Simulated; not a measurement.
# CdO (model cell, started as NiAs type): phonons and vibrational spectra

Task: relax CdO (model cell, started as NiAs type), then find its harmonic phonons.

Method: DFT PBEsol, scalar-relativistic, plane waves, PAW; PAW set soft_1.

The structure was built from a prototype and need not be the compound's stable phase.

### Step 1. The structure

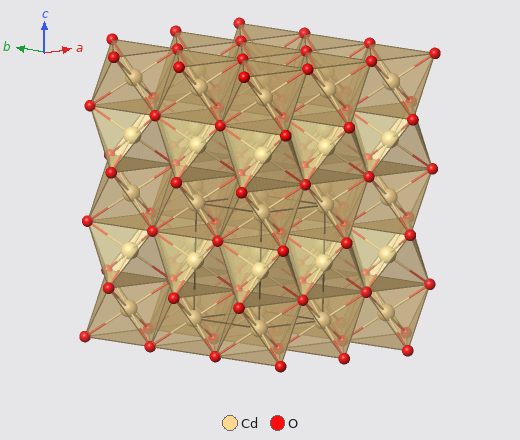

The starting structure, seen from a free direction (cadmium orange, oxygen red). 2×2×2 cells are drawn. Some periodic images of atoms are drawn too.

### Step 2. Coarse relaxation

The start is far from rest, so a relaxation with loose tolerances brings it close first.

The input, input.yaml:

```yaml
crystal:
  lattice:
    - [3.2237, 0.0, 0.0]
    - [-1.61185, 2.79181, 0.0]
    - [0.0, 0.0, 5.15792]
  atoms:
    - { symbol: Cd, position: [0.0, 0.0, 0.0] }
    - { symbol: Cd, position: [0.0, 0.0, 0.5] }
    - { symbol: O, position: [0.333333, 0.666667, 0.25] }
    - { symbol: O, position: [0.666667, 0.333333, 0.75] }
kpoints:
  mp_grid: { grid: [9, 9, 4] }
hamiltonian:
  xc: pbesol
  pseudopotentials: { kind: paw, paw: { folder: soft_1 }, xc_functional: pbe }
scf:
  occupations: { method: gaussian, width: 0.1 }
output:
  forces: true
  stress: true
  eigenvalues: true
relax:
  adjacent_minimum: "off"
  f_tol: 0.05
  max_steps: 80
  cell: { stress_tol: 0.5 }
```

Run with:

```bash
$ dft run input.yaml --threads 4 --pin off --max-ram 10240MiB --backend cpu --events-out ev --progress --plain --runs-dir out
```

Numbers of over 12 decimals in the logs are rounded to 6 here.

The program printed:

```text
[...]
F+E_penalty+E_count = -17488.73339868 eV   max|allowed force component| = 1.295e-16 eV/Å   (the final SCF, on the basis selected at the relaxed cell)
  cell:  # Å, volume = 52.3680 Å³
    - [3.253609, 0, 0]
    - [-1.626805, 2.817708, 0]
    - [0, 0, 5.712215]
  atoms:
    - { symbol: Cd, position: [0, 0, 0] }
    - { symbol: Cd, position: [0, 0, 0.5] }
    - { symbol: O, position: [0.333333, 0.666667, 0.25] }
    - { symbol: O, position: [0.666667, 0.333333, 0.750000] }
[key lines of the parts left out:]
SCF converged after 4 iterations
Free energy (F): -17488.733399 eV
Fermi energy:    12.395478 eV
P = ⅓ Tr σ = 0.1058 GPa (1.058 kbar)
```

The job ended after 5.7 s (4 threads of Arm Neoverse V1, shared host; peak memory 0.37 GiB).

Relaxation path:

```csv
step,energy less that of the first step (eV),largest force component (eV/Å),pressure (GPa),volume (Å³)
1,0.0000,0.0000,25.81,46.42
2,-0.4886,0.0000,7.66,50.22
3,-0.5925,0.0000,1.89,51.58
4,-0.5961,0.0000,0.14,52.10
5*,-0.6278,0.0000,0.96,52.10
6,-0.6290,0.0000,0.11,52.37
7*,-0.6296,0.0000,0.11,52.37
```

Relaxation steps marked * repeat the geometry before them on a plane-wave basis chosen anew for their cell, so energy and pressure can jump there.

The run keeps the 24 symmetry operations that it works with, so distortions that break them were not tested.

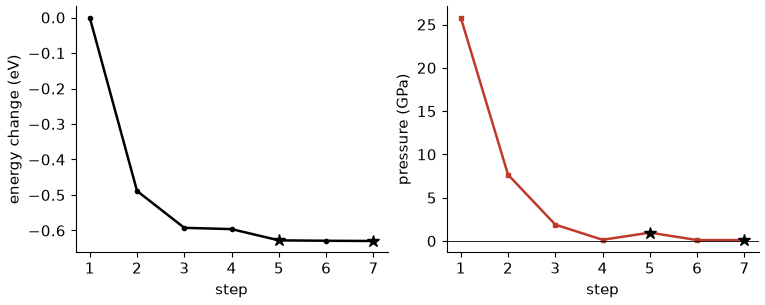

Energy and pressure along the relaxation. Stars mark steps on a basis chosen anew.

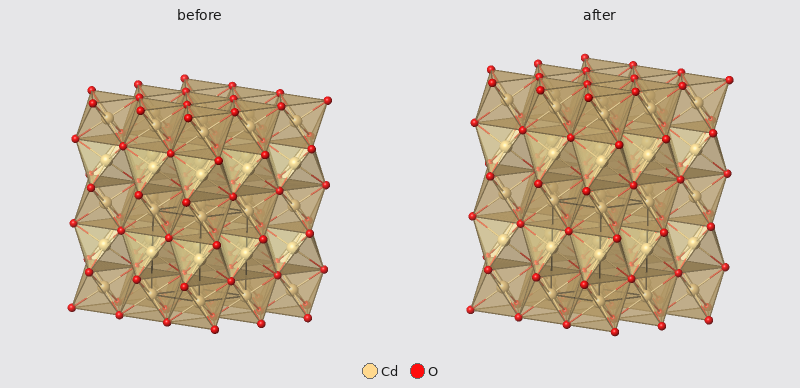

Before and after, at one scale.

```csv
"conventional cell, symmetrised",before,after,change
a (Å),3.224,3.254,+0.9 %
b (Å),3.224,3.254,+0.9 %
c (Å),5.158,5.712,+10.7 %
volume (Å³/atom),11.61,13.09,+12.8 %
```

Final coordinates:

```xyz
4
Lattice="3.2536 0.0000 0.0000 -1.6268 2.8177 0.0000 0.0000 0.0000 5.7122" Properties=species:S:1:pos:R:3 pbc="T T T"
Cd    0.0000    0.0000    0.0000
Cd    0.0000    0.0000    2.8561
O     0.0000    1.8785    1.4281
O     1.6268    0.9392    4.2842
```

This step gave:

```
pressure          : 0.1058 GPa
volume per atom   : 13.09 Å³
gap on the k-mesh : 0 eV
```

In this step the volume went from 11.61 to 13.09 Å³/atom.

### Step 3. Bringing the structure to rest

Harmonic phonons are second derivatives at a point where the forces vanish, and they are wanted at zero stress, so atoms and cell are relaxed first.

The input, input.yaml:

```yaml
crystal:
  lattice:
    - [3.2536094107, 0.0, 0.0]
    - [-1.6268047053, 2.8177084036, 0.0]
    - [0.0, 0.0, 5.7122147289]
  atoms:
    - { symbol: Cd, position: [0.0, 0.0, 0.0] }
    - { symbol: Cd, position: [0.0, 0.0, 0.5] }
    - { symbol: O, position: [0.3333333333, 0.6666666667, 0.25] }
    - { symbol: O, position: [0.6666666667, 0.3333333333, 0.75] }
kpoints:
  mp_grid: { grid: [15, 15, 8] }
hamiltonian:
  xc: pbesol
  pseudopotentials: { kind: paw, paw: { folder: soft_1 }, xc_functional: pbe }
scf:
  occupations: { method: gaussian, width: 0.1 }
output:
  forces: true
  stress: true
  eigenvalues: true
  write_density: true
  write_potential: true
  elf: true
  volumetric_format: npy
relax:
  adjacent_minimum: "off"
  f_tol: 0.005
  max_steps: 80
  cell: { stress_tol: 0.05 }
```

The program printed:

```text
[...]
Crystal: 4 atoms, lattice volume = 52.368 Å³
Basis set: ecut = 420 eV, 1051 PW (Γ), exchange–correlation on 48×48×80 points (8 copies of the dense FFT grid, shifted against one another)
Bands: 32, of which v1, the nominal top of the filled ones, is band 26 counted from 1 (25 counted from 0)
Symmetry: 24 space group operations
[...]
k-points: 135 of 1800
[...]
SCF iter   1: F=—  HF=-17489.710594 eV  |F-HF|=—  |Δ(HF+E_count)|=         —  Δρ=9.81e-2  dr2=3.75e0  ethr=3.10e-3  ⟨swp⟩=4.8  Hψ=15141  notcnv=0  defer=5
[...]
SCF iter   8: F=-17488.731838 eV  HF=-17488.731838 eV  |F-HF|=4.51e-10  |Δ(HF+E_count)|=   1.00e-7  Δρ=2.28e-6  dr2=3.10e-9  ethr=1.92e-10  ⟨swp⟩=12.0  Hψ=25776  notcnv=0
SCF 1 converged in 8 iterations: F = -17488.731838 eV  dr2 = 3.10e-9
[...]
relax step   1: F+E_penalty+E_count = -17488.73183846 eV  Δ(F+E_penalty+E_count) = +0.000e0 eV  max|allowed force component| = 4.626e-17 eV/Å  Δτ_max = 0.0000 Å  P = +0.117 GPa  Ω = 52.368 Å³  (8 SCF iters, dr2 threshold 1.00e-7 eV, accepted)
Crystal: 4 atoms, lattice volume = 52.409 Å³
[...]
SCF iter   4: F=-17488.731782 eV  HF=-17488.731782 eV  |F-HF|=1.83e-9  |Δ(HF+E_count)|=   2.70e-8  Δρ=6.02e-6  dr2=1.85e-8  ethr=2.46e-10  ⟨swp⟩=7.2  Hψ=22216  notcnv=0
SCF 2 converged in 4 iterations: F = -17488.731782 eV  dr2 = 1.85e-8
relax step   2: F+E_penalty+E_count = -17488.73178235 eV  Δ(F+E_penalty+E_count) = +5.610e-5 eV  max|allowed force component| = 1.295e-16 eV/Å  Δτ_max = 0.0000 Å  P = -0.023 GPa  Ω = 52.409 Å³  energy of the carried Pulay correction = -8.056e-5 eV  (4 SCF iters, dr2 threshold 1.28e-7 eV, accepted)
Crystal: 4 atoms, lattice volume = 52.405 Å³
[...]
SCF iter   3: F=-17488.731794 eV  HF=-17488.731794 eV  |F-HF|=8.13e-9  |Δ(HF+E_count)|=   6.61e-9  Δρ=6.37e-6  dr2=1.34e-8  ethr=2.71e-11  ⟨swp⟩=4.7  Hψ=22402  notcnv=0
SCF 3 converged in 3 iterations: F = -17488.731794 eV  dr2 = 1.34e-8
relax step   3: F+E_penalty+E_count = -17488.73179368 eV  Δ(F+E_penalty+E_count) = -1.133e-5 eV  max|allowed force component| = 1.272e-16 eV/Å  Δτ_max = 0.0000 Å  P = -0.002 GPa  Ω = 52.405 Å³  energy of the carried Pulay correction = -7.346e-5 eV  (3 SCF iters, dr2 threshold 1.41e-8 eV, accepted)
[...]
SCF iter   4: F=-17488.731881 eV  HF=-17488.731881 eV  |F-HF|=7.28e-12  |Δ(HF+E_count)|=  4.40e-10  Δρ=2.46e-7  dr2=2.83e-11  ethr=1.00e-12  ⟨swp⟩=3.7  Hψ=19665  notcnv=0
SCF 4 converged in 4 iterations: F = -17488.731881 eV  dr2 = 2.83e-11
relax step   4: F+E_penalty+E_count = -17488.73188053 eV  Δ(F+E_penalty+E_count) = -8.685e-5 eV  max|allowed force component| = 1.665e-16 eV/Å  Δτ_max = 0.0000 Å  P = +0.000 GPa  Ω = 52.405 Å³  stress off target by 3.17e-3 GPa  SCF on the basis re-selected at this cell (its energy is not comparable with the rows above)  (4 SCF iters)
[...]
SCF converged after 4 iterations
Free energy (F): -17488.731881 eV
[...]
Internal energy: -17488.730766 eV  (E = F + TS)
E sigma→0 (E₀):  -17488.731323 eV
Entropy (-TS):   -0.001114 eV (-0.279 meV/atom)
Fermi energy:    12.346331 eV
[...]
--- Stress (GPa, compression-positive) ---
       -0.001462       0.000000       0.000000
       -0.000000      -0.001462       0.000000
        0.000000       0.000000       0.003168
  P = ⅓ Tr σ = 0.0001 GPa (0.001 kbar)
--- Band table (eV; the first three rows and the last of 135) ---
  k-point 0: bands = [... 22 lower, 11.1054, 11.1054, 11.6481, 12.3066, 12.3066, 16.8406, 18.9649, 25.1261, ... 2 higher]
  k-point 1: bands = [... 22 lower, 11.1595, 11.1595, 12.1623, 12.2669, 12.2669, 16.6293, 19.2291, 25.2153, ... 2 higher]
  k-point 2: bands = [... 22 lower, 11.3088, 11.3088, 12.1521, 12.1521, 12.9946, 16.1231, 19.8885, 24.4868, ... 2 higher]
  k-point 134: bands = [... 22 lower, 9.3994, 9.3994, 12.0372, 12.0372, 18.4540, 18.4540, 19.1122, 19.1122, ... 2 higher]
--- Relaxed structure (3 steps of the walk, 3 accepted, 1 SCFs on fresh bases) ---
[...]
cell:  # Å, volume = 52.4052 Å³
    - [3.253457, -2.886617344726927e-11, 0.0]
    - [-1.626729, 2.817576, 0.0]
    - [0.0, 0.0, 5.716805]
  atoms:
    - { symbol: Cd, position: [0, 0, 0] }
    - { symbol: Cd, position: [0, 0, 0.500000] }
    - { symbol: O, position: [0.333333, 0.666667, 0.250000] }
    - { symbol: O, position: [0.666667, 0.333333, 0.750000] }
```

Run time: 10 s. Hardware: 4 threads; peak memory 0.47 GiB.

Little changed from the start: no atom moved by 0.005 Å and no cell edge by 0.1 %.

This step gave:

| Item | Value |
| --- | --- |
| pressure | 8.09e-5 GPa |
| volume per atom | 13.10 Å³ |

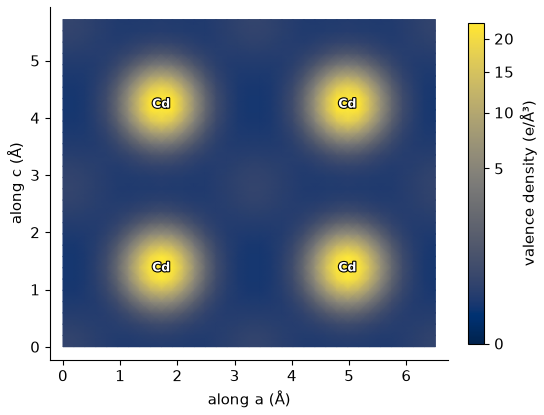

Valence density in the ac plane at fractional y = 1.000, with atoms of Cd within 0.2 Å of it. It is the smooth field of the valence electrons, not physical close to the nuclei. The map starts off the cell's origin, so that atoms lie inside it. The colour scale is stretched toward low values.

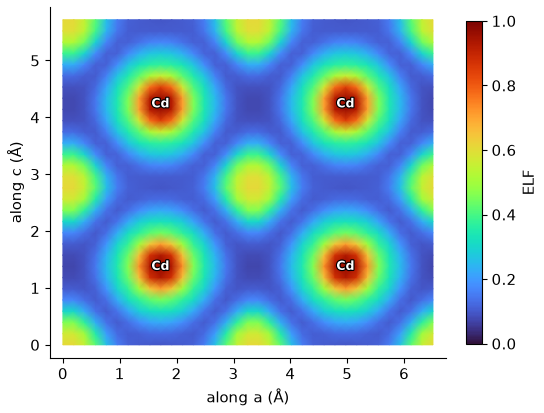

ELF in the ac plane at fractional y = 1.000, with atoms of Cd within 0.2 Å of it. It is the smooth field of the valence electrons, not physical close to the nuclei. The map starts off the cell's origin, so that atoms lie inside it.

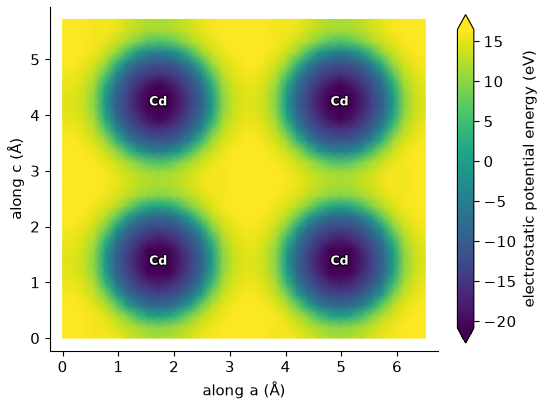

Electrostatic potential energy in the ac plane at fractional y = 1.000, with atoms of Cd within 0.2 Å of it. With pseudopotentials it is smooth inside the atoms' cores, unlike the true potential. The map starts off the cell's origin, so that atoms lie inside it.

In this step the volume went from 13.09 to 13.10 Å³/atom.

### Step 4. Tight relaxation

Phonons need a cell at rest on their own settings, so the relaxation is repeated with tight tolerances on forces and stress, using the mesh and the filling of the phonon run that follows.

input.yaml, the sections that differ from step 3:

```yaml
crystal:
  lattice:
    - [3.2534570767, 0.0, 0.0]
    - [-1.6267285383, 2.8175764786, 0.0]
    - [0.0, 0.0, 5.7168050746]
  atoms:
    - { symbol: Cd, position: [0.0, 0.0, 0.0] }
    - { symbol: Cd, position: [0.0, 0.0, 0.5] }
    - { symbol: O, position: [0.3333333333, 0.6666666667, 0.25] }
    - { symbol: O, position: [0.6666666667, 0.3333333333, 0.75] }
scf:
  occupations: { method: methfessel_paxton, width: 0.2 }
output:
  forces: true
  stress: true
  eigenvalues: true
relax:
  adjacent_minimum: "off"
  f_tol: 0.001
  max_steps: 60
  cell: { stress_tol: 0.01 }
# kpoints, hamiltonian: as in step 3
```

The program printed:

```text
[...]
Crystal: 4 atoms, lattice volume = 52.405 Å³
Basis set: ecut = 420 eV, 1051 PW (Γ), exchange–correlation on 48×48×80 points (8 copies of the dense FFT grid, shifted against one another)
Bands: 32, of which v1, the nominal top of the filled ones, is band 26 counted from 1 (25 counted from 0)
Symmetry: 24 space group operations
[...]
k-points: 135 of 1800
[...]
--- Relaxed structure (3 steps of the walk, 3 accepted, 1 SCFs on fresh bases) ---
[...]
cell:  # Å, volume = 52.3954 Å³
    - [3.252977, -2.8863196189791636e-11, 0.0]
    - [-1.626488, 2.817160, 0.0]
    - [0.0, 0.0, 5.717431]
  atoms:
    - { symbol: Cd, position: [0, 0, 0] }
    - { symbol: Cd, position: [0, 0, 0.5] }
    - { symbol: O, position: [0.333333, 0.666667, 0.25] }
    - { symbol: O, position: [0.666667, 0.333333, 0.75] }
[key lines of the parts left out:]
SCF converged after 5 iterations
Free energy (F): -17488.729422 eV
Fermi energy:    12.301376 eV
P = ⅓ Tr σ = -0.0012 GPa (-0.012 kbar)
```

Run time: 10 s. Hardware: 4 threads; peak memory 0.47 GiB; 39 s of CPU time.

Little changed from the start: no atom moved by 0.005 Å and no cell edge by 0.1 %.

This step gave:

| Quantity | Value |
| --- | --- |
| pressure | -0.001205 GPa |

The forces vanish by symmetry and the pressure is -0.001 GPa, within the tolerances set. The cell now holds 13.10 Å³/atom.

### Step 5. Linear response at the zone centre

The zone centre comes first: it holds the modes that light can see, as far as symmetry allows. No field response is asked, since the mesh shows no gap.

input.yaml, the sections that differ from step 4:

```yaml
crystal:
  lattice:
    - [3.2529767387, 0.0, 0.0]
    - [-1.6264883693, 2.8171604937, 0.0]
    - [0.0, 0.0, 5.7174310197]
  atoms:
    - { symbol: Cd, position: [0.0, 0.0, 0.0] }
    - { symbol: Cd, position: [0.0, 0.0, 0.5] }
    - { symbol: O, position: [0.3333333333, 0.6666666667, 0.25] }
    - { symbol: O, position: [0.6666666667, 0.3333333333, 0.75] }
output:
  eigenvalues: true
phonons:
  method: dfpt
# kpoints, hamiltonian, scf: as in step 4
# relax: removed
```

The program printed:

```text
[...]
Crystal: 4 atoms, lattice volume = 52.395 Å³
Basis set: ecut = 420 eV, 1051 PW (Γ), exchange–correlation on 48×48×80 points (8 copies of the dense FFT grid, shifted against one another)
Bands: 32, of which v1, the nominal top of the filled ones, is band 26 counted from 1 (25 counted from 0)
Symmetry: 24 space group operations
k-points: 488 of 1800 (irreducible under 2 space group operations, time reversal used)
[...]
SCF iter   1: F=—  HF=-17489.709663 eV  |F-HF|=—  |Δ(HF+E_count)|=         —  Δρ=9.82e-2  dr2=3.76e0  ethr=3.10e-3  ⟨swp⟩=4.4  Hψ=53883  notcnv=0
[...]
SCF iter  11: F=-17488.729422 eV  HF=-17488.729422 eV  |F-HF|=0.00e0  |Δ(HF+E_count)|=  3.64e-12  S|Δr|=    0.00e0  Δρ=1.06e-7  dr2=6.01e-12  ethr=1.00e-12  ⟨swp⟩=10.0  Hψ=76016  notcnv=0
SCF 1 converged in 11 iterations: F = -17488.729422 eV  dr2 = 6.01e-12
[...]
DFPT response loops at Γ: preconditioner auto → Kerker (q_TF=auto, 2.725 Å⁻¹) (partly filled bands, converged f_vac=0.019); β = 1.00, the filter's whole step (`scf.mixing.beta` (0.50) is not read by the response loops under this deck's `scf.mixing.preconditioner`; to damp them name `kerker` or `kerker_dos`, under which they read `scf.mixing.beta`, and type it under 1.00, their step now; both keys bind the ground state too); Broyden in place of MSR1
SCF converged after 11 iterations
[...]
Free energy (F): -17488.729422 eV
[...]
Internal energy: -17488.736059 eV  (E = F + TS)
E sigma→0 (E₀):  -17488.731081 eV
Entropy (-TS):   0.006637 eV (1.659 meV/atom)
Fermi energy:    12.301375 eV
[...]
--- Band table (eV; the first three rows and the last of 488) ---
  k-point 0: bands = [... 22 lower, 11.1082, 11.1082, 11.6520, 12.3096, 12.3096, 16.8456, 18.9684, 25.1338, ... 2 higher]
  k-point 1: bands = [... 22 lower, 11.1623, 11.1623, 12.1661, 12.2699, 12.2699, 16.6342, 19.2327, 25.2229, ... 2 higher]
  k-point 2: bands = [... 22 lower, 11.3116, 11.3116, 12.1551, 12.1551, 12.9985, 16.1278, 19.8919, 24.4890, ... 2 higher]
  k-point 487: bands = [... 22 lower, 9.6408, 10.6869, 11.0708, 11.7417, 16.9214, 18.0294, 20.0366, 21.2171, ... 2 higher]
--- Phonons (Γ-DFPT): 4 representative perturbations + reference, on 488 of 1800 k-points (Σ response iterations 16) ---
  k mesh reduced under 2 symmetry operations, with k and −k counted as one. Each operation leaves every solved perturbation unchanged. A smaller set is not used because it would not reduce the number of displacements times k-points to solve
  ASR residual: 5.681e-5 → 0.000e0 eV/Å²; symmetrization residual: 1.903e-6 eV/Å²
  ASR residual per site (eV/Å²): 5.68e-5 5.68e-5 1.82e-5 1.82e-5
  Γ frequencies (cm⁻¹): 0.00 0.00 0.00 58.84 58.84 214.24 214.24 228.96 247.75 247.75 250.49 424.84
  non-analytic LO–TO correction: not included (Born effective charges unavailable; polar crystals: no LO–TO splitting at Γ)
```

Run time: 100 s. Hardware: 4 threads; peak memory 2.3 GiB.

In the SCF lines HF is the Harris–Foulkes energy and dr2 the Hartree energy of the density residual, in eV; the loop may stop once dr2 is under the threshold and the program's other checks hold. Hψ counts applications of the Hamiltonian.

Numbers from this step:

| Property | Result |
| --- | --- |
| sum-rule residual before enforcement | 5.68e-5 eV/Å² |
| point group | 6/mmm |
| highest optical mode at the zone centre (no LO-TO term) | 424.8 cm⁻¹ |
| lowest optical zone-centre mode | 58.84 cm⁻¹ |

Patterns of degenerate modes are one choice out of their space. The modes at Γ (shares of kinetic energy by element, %):

```csv
mode,frequency (cm⁻¹),symmetry,Cd %,O %
1,0.0,acoustic,88,12
2,0.0,acoustic,88,12
3,0.0,acoustic,88,12
4,58.8,E2u,100,0
5,58.8,E2u,100,0
6,214.2,E2g,0,100
7,214.2,E2g,0,100
8,229.0,B2u,100,0
9,247.8,E1u,12,88
10,247.8,E1u,12,88
11,250.5,A2u,12,88
12,424.8,B1g,0,100
```

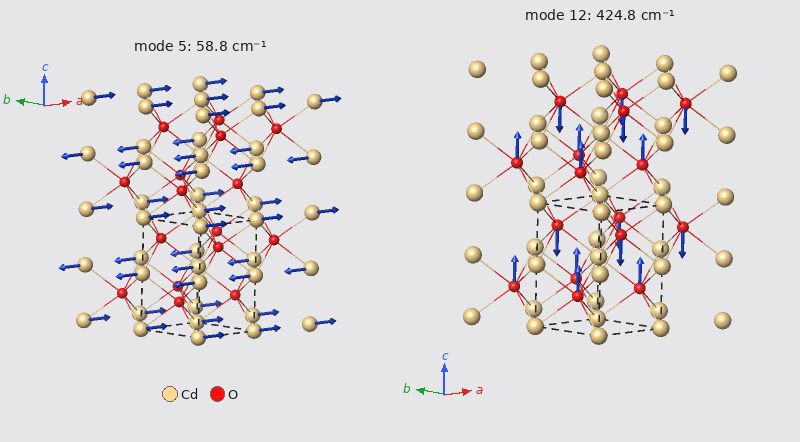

Displacement patterns of modes 5 and 12 at Γ; arrows are exaggerated. Bonds to atoms that aren't drawn are left out. 2×2×2 cells are drawn. Some periodic images of atoms are drawn too.

Before it was imposed, the acoustic sum rule was missed by 5.7e-5 eV/Å². Small misses are needed for a sound result but don't prove that mesh and cutoff are converged. The lowest optical mode is real, 58.8 cm⁻¹.

(Part 1 of 2 ends here.)

[Logs are printed without paths, hosts, clocks, repeated set-up lines and the standing remarks that a program may print on its own settings, such as how far it seeks lower states.]

[Hosts, paths, dates, database ids (printed as entryN), source tags and the programs' standing remarks are cut or masked in the printed files.]
